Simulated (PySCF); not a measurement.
# (H2Al-mu-Me)2 (C2H10Al2): electronic structure

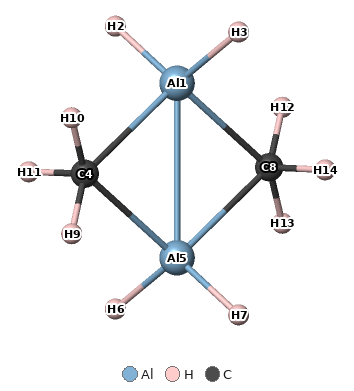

The molecule, with its atoms numbered as below. No frequency check shows the geometry to be a minimum.

Cartesian coordinates (Å):

```
Al1      1.3068   -0.0000   -0.0008
H2       2.1180   -0.1936    1.3118
H3       2.1180    0.1936   -1.3099
C4       0.0003   -1.7306   -0.0435
Al5     -1.3065   -0.0000   -0.0008
H6      -2.1177   -0.1936    1.3118
H7      -2.1177    0.1936   -1.3099
C8       0.0003    1.7306    0.0454
H9      -0.8684   -2.2722   -0.4615
H10      0.8688   -2.2722   -0.4615
H11     -0.0048   -1.9866    1.0357
H12      0.8688    2.2722    0.4634
H13     -0.8684    2.2722    0.4634
H14     -0.0048    1.9866   -1.0338
```

### 1. Bonding charge

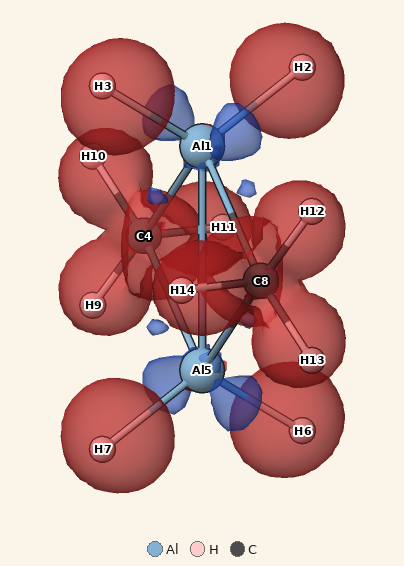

Deformation density (molecule less spherical, spin-averaged free atoms at the same positions), surfaces at ±0.09 e/Å³; red: gain, blue: loss.

PySCF calculation, PBE0/def2-TZVP, gas phase; geometry: GFN2-xTB.

Question: Describe the bonding that the map shows.

Answer: C4–H11 and C8–H14: +0.64 e/Å³ at the bond critical point (bond length 1.11 Å, Mayer order 0.9). C4–H10, C8–H12, C4–H9 and C8–H13: +0.62 e/Å³ at the bond critical point (bond length 1.11 Å, Mayer order 0.9). Al1–H3, Al5–H7, Al1–H2 and Al5–H6: +0.18 e/Å³ at the bond critical point (bond length 1.55 Å, Mayer order 1.0). Al1–C4, C4–Al5, Al1–C8 and Al5–C8: +0.01 e/Å³ at the bond critical point (bond length 2.17 Å, Mayer order 0.5). C4–C8: +0.01 e/Å³ at the bond critical point (bond length 3.46 Å, Mayer order 0.0). In all, 3.1 electrons gather in the regions of gain relative to the promolecule. A small or negative value marks a very polar bond, one between electron-rich atoms, whose free-atom densities already overlap strongly, a long bond to a heavier atom, or a closed-shell contact such as a hydrogen bond.

Question: Where do the Hirshfeld charges lie?

Answer: The highest Hirshfeld charge is on Al1 and Al5 (+0.38 e), the lowest on C4 and C8 (−0.23 e).

```json
{"atom": "Al1", "charge (e)": "+0.38"}
{"atom": "H2", "charge (e)": "−0.17"}
{"atom": "H3", "charge (e)": "−0.17"}
{"atom": "C4", "charge (e)": "−0.23"}
{"atom": "Al5", "charge (e)": "+0.38"}
{"atom": "H6", "charge (e)": "−0.17"}
{"atom": "H7", "charge (e)": "−0.17"}
{"atom": "C8", "charge (e)": "−0.23"}
{"atom": "H9", "charge (e)": "+0.07"}
{"atom": "H10", "charge (e)": "+0.07"}
{"atom": "H11", "charge (e)": "+0.05"}
{"atom": "H12", "charge (e)": "+0.07"}
{"atom": "H13", "charge (e)": "+0.07"}
{"atom": "H14", "charge (e)": "+0.05"}
```

### 2. Bond critical points

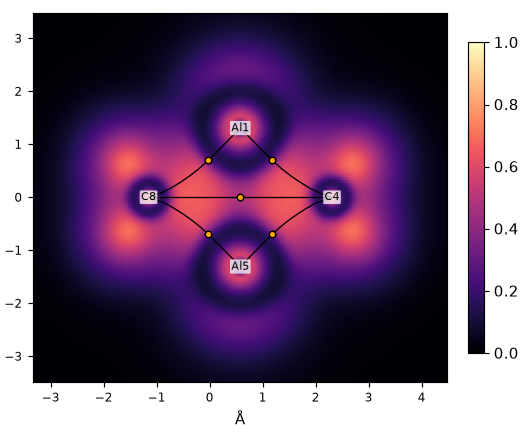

Localised orbital locator (LOL) in the plane of Al1, C4, Al5 and C8, with bond paths and bond critical points (dots).

Question: Rank the bonds in the plane by LOL at their critical points.

Answer: C4–C8: about 0.48; Al1–C4, C4–Al5, Al1–C8 and Al5–C8: about 0.30. Values above 0.5 mark slow, localised electrons, as in shared pairs; low values at a critical point mark a polar or closed-shell contact whose critical point lies between the shells.

Question: Where along Al1–C4 does the critical point lie?

Answer: 0.86 Å from Al1 and 1.32 Å from C4.

### 3. Electrostatic potential

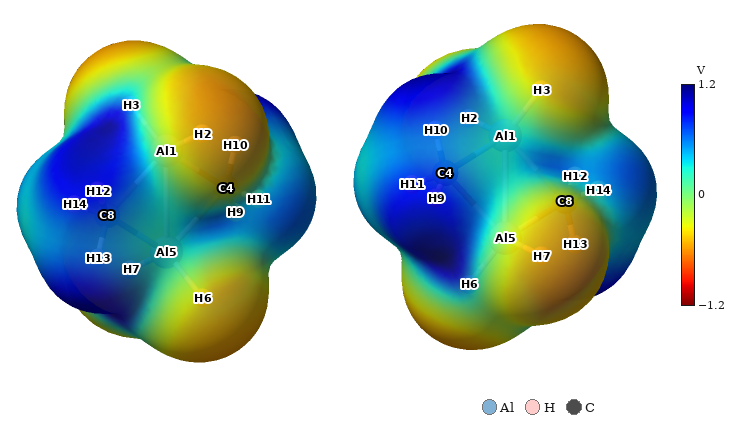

Electrostatic potential on the surface of electron density 0.001 a.u. (back view left, front view right).

Question: Where are the extremes of the potential on the surface?

Answer: Highest: 1.10 V, 1.4 Å from H12. Further maxima include 0.71 V, 1.3 Å from H11. Lowest: −0.58 V, 1.5 Å from H2, and at like points elsewhere. Further minima include 0.32 V, 1.7 Å from H11. The surface is sampled at points, so like sites can differ by a few per cent and only the strongest of them is named.

Question: What volume does the surface enclose, and what is the dipole moment?

Answer: About 153 Å³; the dipole moment is 0.0 D.

### 4. Removing or adding an electron

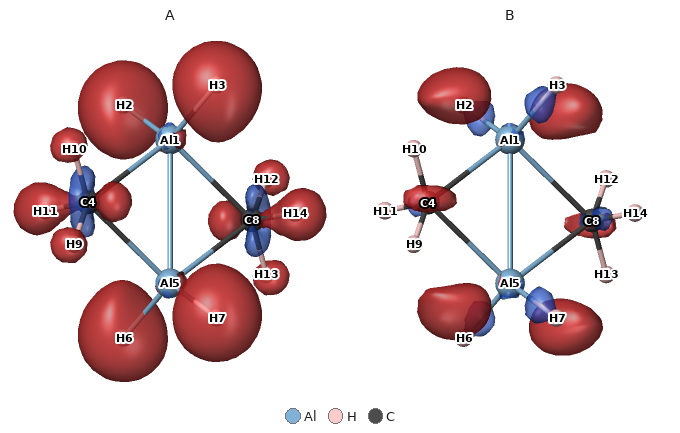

The two Fukui functions at ±0.02 e/Å³ (red positive, blue negative).

Method: B3LYP/def2-SVP; geometry: GFN2-xTB; program: PySCF.

Question: Which panel is f⁻ (electron removed) and which f⁺ (electron added)?

Answer: A is f⁻, B is f⁺. f⁻ (Hirshfeld-condensed) is largest on Al1 and Al5 (0.13 each) and H2, H3, H6 and H7 (0.12 each); the vertical ionisation energy is 9.92 eV. f⁺ (Hirshfeld-condensed) is largest on Al1 and Al5 (0.19 each); the vertical electron affinity is −1.59 eV (the stability of the anion's solution wasn't checked; negative, but this basis has no diffuse functions, so it doesn't show that the anion is unbound).

Question: What chemical potential and hardness follow from the two energies?

Answer: μ = −(I + A)/2 = −4.17 eV and η = I − A = 11.51 eV.

The PySCF runs shown took 31 s and 4.5 min on 1 thread of Arm Neoverse V1 (shared host).
